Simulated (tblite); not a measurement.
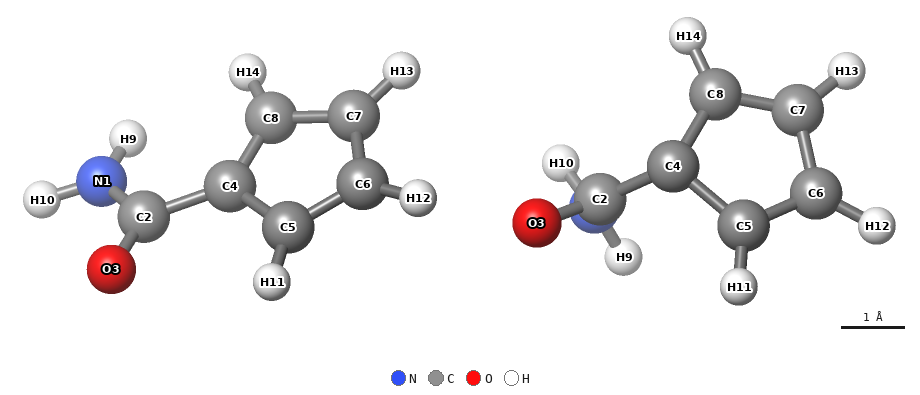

Two geometries of C₆H₆NO (multiplicity 2), drawn at one scale. One is the start of a relaxation, the other its converged end. Style: ball-and-stick. Shown at a tilt.

Theory: tblite, GFN2-xTB geometry optimisation, gas phase. 

Question: Which of the two is the end point?

Answer: The left one is the relaxed one. The largest move after the best rigid fit is that of H9, 1.96 Å. Largest moves by element: H 1.96 Å, O 0.93 Å, C 0.85 Å, N 0.69 Å. Near-neighbour distances that change, for instance: C4–C8 1.489 → 1.372 Å, C7–C8 1.336 → 1.423 Å, N1–C2 1.445 → 1.359 Å, C6–C7 1.464 → 1.408 Å. Bond angles that change, for instance: C2–C4–C8 114.3° → 130.7°, N1–C2–C4 124.8° → 115.6°, N1–C2–O3 115.5° → 121.7°. Groups turn about N1–C2 by about 75°. Over 113 geometry steps the energy falls by 194.0 kJ/mol. Cost: 0.7 s on 1 thread of Arm Neoverse V1, on a shared host.
